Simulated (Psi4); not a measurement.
**Run report: AlNH₂ClF, single-point calculation**

The run: single-point calculation of AlNH₂ClF, SMILES [NH2][Al]([F])[Cl]. Method and program: HF/6-31G, RHF (Psi4 1.11).

The geometry comes from this level: PBE0-D4/def2-TZVP.

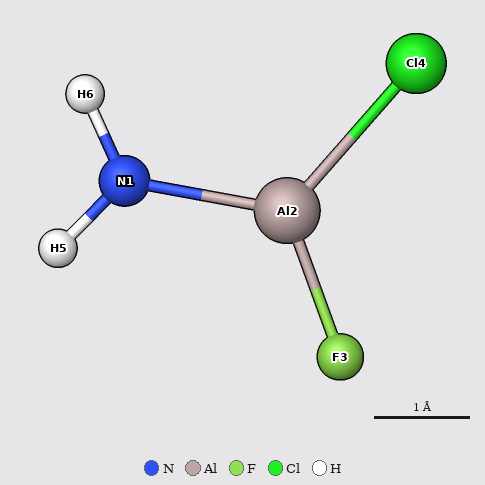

**Figure 1.** The structure as given in the input (ball-and-stick view, seen on its broad side; atoms are numbered from 1 in the order of the input). Sticks mark near contacts. Bond lengths as drawn: Al–Cl 2.08 Å, Al–F 1.64 Å, Al–N 1.75 Å and H–N 1.01 Å.

## The input (job.in)
```
memory 1600 MB

molecule {
  0 1
  N     -0.112300     0.982600    -0.025800
  Al     0.152500    -0.739100     0.092300
  F      1.041800    -1.345500     1.331100
  Cl    -0.641100    -2.049400    -1.313600
  H      0.246300     1.661500     0.624800
  H     -0.645100     1.426000    -0.754900
  units angstrom
  symmetry c1
}

set globals {
  basis 6-31G
  puream true
  scf_type pk
}

energy('scf')
```

Hardware: 1 thread of Intel Xeon @ 2.50GHz (Skylake/Cascade Lake), 16 GiB of memory available, shared host.

Launched with:
```bash
psi4 job.in job.out -n 1
```

## What the program printed
```
Psi4 1.11 release

   => Loading Basis Set <=

    Name: 6-31G
    Role: ORBITAL
    Keyword: BASIS

         ---------------------------------------------------------
                                   SCF
                              RHF Reference
                        1 Threads,   1525 MiB Core
         ---------------------------------------------------------

  ==> Geometry <==

    Molecular point group: c1
    Full point group: C1

    Geometry (in Angstrom), charge = 0, multiplicity = 1:

       Center              X                  Y                   Z               Mass
    ------------   -----------------  -----------------  -----------------  -----------------
         N           -0.107290319903     2.016951446500     0.166515035717    14.003074004430
         AL           0.157509680097     0.295251446500     0.284615035717    26.981538530000
         F            1.046809680097    -0.311148553500     1.523415035717    18.998403162730
         CL          -0.636090319903    -1.015048553500    -1.121284964283    34.968852682000
         H            0.251309680097     2.695851446500     0.817115035717     1.007825032230
         H           -0.640090319903     2.460351446500    -0.562584964283     1.007825032230

  Running in c1 symmetry.

  Rotational constants: A =      0.21441  B =      0.10544  C =      0.07068 [cm^-1]
  Rotational constants: A =   6427.80865  B =   3160.88765  C =   2118.90965 [MHz]
  Nuclear repulsion =  197.663466503535602

  Charge       = 0
  Multiplicity = 1
  Electrons    = 48
  Nalpha       = 24
  Nbeta        = 24

  ==> Algorithm <==

  SCF Algorithm Type is PK.
  DIIS enabled.
  MOM disabled.
  Fractional occupation disabled.
  Guess Type is SAD.
  Energy threshold   = 1.00e-06
  Density threshold  = 1.00e-06
  Integral threshold = 1.00e-12

  ==> Primary Basis <==

  Basis Set: 6-31G
    Blend: 6-31G
    Number of shells: 28
    Number of basis functions: 48
    Number of Cartesian functions: 48
    Spherical Harmonics?: true
    Max angular momentum: 1

  ==> Integral Setup <==

  Using in-core PK algorithm.
   Calculation information:
      Number of atoms:                   6
      Number of AO shells:              28
      Number of primitives:             88
      Number of atomic orbitals:        48
      Number of basis functions:        48

      Integral cutoff                 1.00e-12
      Number of threads:                 1

  Performing in-core PK
  Using 1384152 doubles for integral storage.
  We computed 69973 shell quartets total.
  Whereas there are 82621 unique shell quartets.

  ==> DiskJK: Disk-Based J/K Matrices <==

    J tasked:                  Yes
    K tasked:                  Yes
    wK tasked:                  No
    Memory [MiB]:             1144
    Schwarz Cutoff:          1E-12

  Minimum eigenvalue in the overlap matrix is 4.0128461201E-02.
  Reciprocal condition number of the overlap matrix is 9.4219891943E-03.
    Using symmetric orthogonalization.

  ==> Pre-Iterations <==

  SCF Guess: Superposition of Atomic Densities via on-the-fly atomic UHF (no occupation information).

   -------------------------
    Irrep   Nso     Nmo
   -------------------------
     A         48      48
   -------------------------
    Total      48      48
   -------------------------

  ==> Iterations <==

                        Total Energy        Delta E     RMS |[F,P]|

   @RHF iter SAD:  -855.53805582663358   -8.55538e+02   0.00000e+00
   @RHF iter   1:  -856.40181407415525   -8.63758e-01   1.17197e-02 ADIIS/DIIS
   @RHF iter   2:  -856.49669964357463   -9.48856e-02   7.07958e-03 ADIIS/DIIS
   @RHF iter   3:  -856.53902512672755   -4.23255e-02   5.43725e-04 ADIIS/DIIS
   @RHF iter   4:  -856.53950787242593   -4.82746e-04   1.46480e-04 ADIIS/DIIS
   @RHF iter   5:  -856.53954105576145   -3.31833e-05   3.21684e-05 DIIS
   @RHF iter   6:  -856.53954335569199   -2.29993e-06   1.23058e-05 DIIS
   @RHF iter   7:  -856.53954359146337   -2.35771e-07   3.33724e-06 DIIS
   @RHF iter   8:  -856.53954362673710   -3.52737e-08   5.71598e-07 DIIS
  Energy and wave function converged.

  ==> Post-Iterations <==

    Orbital Energies [Eh]
    ---------------------

    Doubly Occupied:

       1A   -104.812463     2A    -58.572721     3A    -26.262337
       4A    -15.561052     5A    -10.556429     6A     -8.024664
       7A     -8.021181     8A     -8.021020     9A     -4.998364
      10A     -3.314050    11A     -3.311992    12A     -3.311947
      13A     -1.552893    14A     -1.143058    15A     -1.101077
      16A     -0.683228    17A     -0.672665    18A     -0.634545
      19A     -0.629832    20A     -0.602637    21A     -0.525039
      22A     -0.485115    23A     -0.477994    24A     -0.433225

    Virtual:

      25A      0.075456    26A      0.094668    27A      0.163700
      28A      0.169172    29A      0.264139    30A      0.277034
      31A      0.293240    32A      0.301410    33A      0.463078
      34A      0.479157    35A      0.633314    36A      0.665421
      37A      0.692261    38A      0.801927    39A      0.985758
      40A      1.064321    41A      1.152034    42A      1.230424
      43A      1.236800    44A      1.422829    45A      1.559071
      46A      1.686066    47A      1.713201    48A      2.130957

    Final Occupation by Irrep:
              A
    DOCC [    24 ]
    NA   [    24 ]
    NB   [    24 ]

  @RHF Final Energy:  -856.53954362673710

   => Energetics <=

    Nuclear Repulsion Energy =            197.6634665035356022
    One-Electron Energy =               -1580.9868956149227870
    Two-Electron Energy =                 526.7838854846501135
    Total Energy =                       -856.5395436267370997

Computation Completed

Properties will be evaluated at   0.000000,   0.000000,   0.000000 [a0]

Properties computed using the SCF density matrix

 Multipole Moments:

 ------------------------------------------------------------------------------------
     Multipole            Electronic (a.u.)      Nuclear  (a.u.)        Total (a.u.)
 ------------------------------------------------------------------------------------

 L = 1.  Multiply by 2.5417464519 to convert [e a0] to [Debye]
 Dipole X            :          0.7485047           -0.9154501           -0.1669454
 Dipole Y            :         -4.4706221            5.7768350            1.3062129
 Dipole Z            :          0.3978100           -0.4364857           -0.0386757
 Magnitude           :                                                    1.3174061

 ------------------------------------------------------------------------------------

	total time  =          2 seconds =       0.03 minutes

    Psi4 run time: 0:00:01.22
```

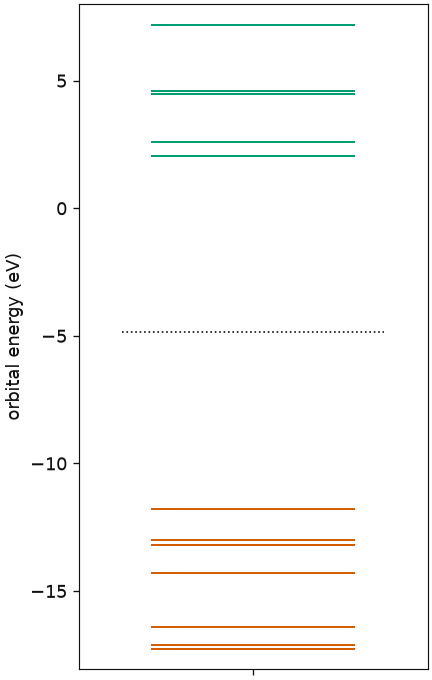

**Figure 2.** Orbital energies near the frontier; the dotted line parts filled from empty levels, and levels within 0.02 eV of each other stand side by side. Highest filled −11.79 eV, lowest empty 2.05 eV, 13.84 eV apart.

## Key numbers

- outcome: converged
- total energy: −856.539544 hartree
- basis functions: 48
- HOMO: −11.79 eV
- LUMO: 2.05 eV
- dipole moment: 3.35 D
- wall time: 2.4 s
- peak memory: 0.19 GiB
